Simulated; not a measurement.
**ClFGeH$_{3}$N: density, localisation and related maps**

The calculation's input:

```
crystal:
  periodic: [false, false, false]
  atoms:
    - symbol: Cl
      position_ang: [3.045583, -2.625034, -2.916536]
    - symbol: F
      position_ang: [0.745447, -0.521054, -2.875141]
    - symbol: Ge
      position_ang: [2.082581, -1.016782, -1.844418]
    - symbol: N
      position_ang: [1.534411, -1.705591, -0.261981]
    - symbol: H
      position_ang: [0.967865, -1.094546, 0.313877]
    - symbol: H
      position_ang: [1.112453, -2.624186, -0.319479]
    - symbol: H
      position_ang: [3.003711, 0.186926, -1.711478]
basis:
  gaussian: {orbitals: def2-TZVPD}
hamiltonian: {xc: pbe0}
output: {forces: true, orbitals: {seedname: orbitals}}
```

Launched as:

```sh
dft run input.yaml --threads 2 --pin off --max-ram 4350MiB --events-out events.jsonl --progress --plain --runs-dir runs
```

Geometry: B3LYP-D3(BJ)/6-311G**.

Computed with isolated molecule in a Gaussian basis; Kohn-Sham density functional theory, functional PBE0.

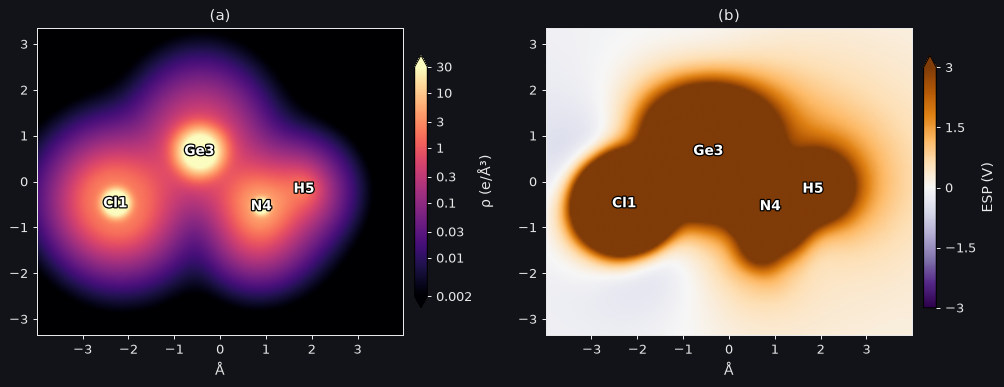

Figure 1. (a) total electron density; (b) electrostatic potential on the plane of atoms Cl1, Ge3 and N4.

### What does the map show?

- The plane passes through Cl, Ge, N and H nuclei.
- Ge–N (1.81 Å): the density is about 1 e/Å³ at the midpoint.
- Ge–Cl (2.16 Å): ρ is about 0.78 e/Å³ halfway.
- N–H (1.01 Å): ρ is about 2.9 e/Å³ halfway.
- In this plane, outside the dense part of the molecule, the potential is most negative (−0.5 V) near Cl1.

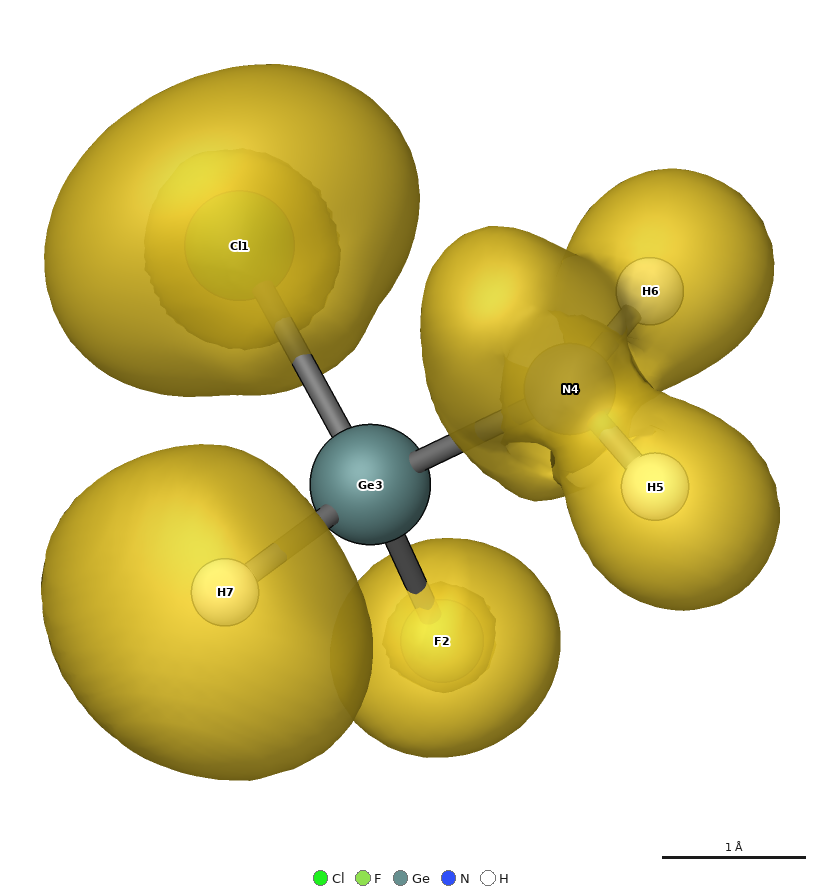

Figure 2. Isosurface of the electron localisation function at 0.75 (yellow), seen at a tilt. Only the valence region is drawn (cores and ρ < 0.01 e/Å³ removed).

### Describe the localisation domains.

At this value the surface marks out one region around a hydrogen nucleus, one region on Cl in which the atom's valence shell and bonds are merged, one region wrapped around F (its valence shell) and one joined region spread over several atoms (H, N), in which their bonds and any lone pairs are merged.


Ge–F (1.76 Å): the ELF peaks at about 0.80 in the valence shell of F, 0.5 Å from its nucleus, and is about 0.25 at the midpoint. Ge–N (1.81 Å): the ELF peaks at about 0.85 in the valence shell of N, 0.7 Å from its nucleus, and is about 0.50 at the midpoint.

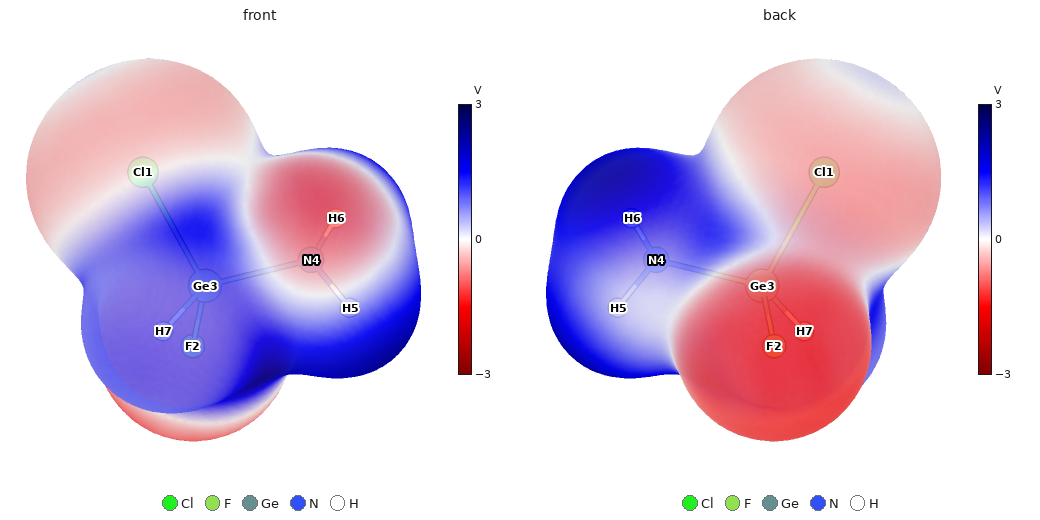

Figure 3. The electrostatic potential painted on the density surface at 0.002 e/bohr³, seen from the front and from behind; red is negative and blue positive.

### Describe the electrostatic potential map.

The most negative region (about −1.2 V) lies over F2, the most positive (about +2.3 V) over Ge3 and H5. Cl1 shows a σ-hole: about +0.2 V at the tip opposite its bond, against about −0.4 V on its flanks.

### How polar is the molecule by this calculation?

Its dipole moment is 2.50 D.

The run behind this (7 atoms in its input) took 13 s (wall time) on 2 threads of Intel Xeon at 2.5 GHz (Skylake/Cascade Lake). The host was shared, so the time is rough. The program was a development build.
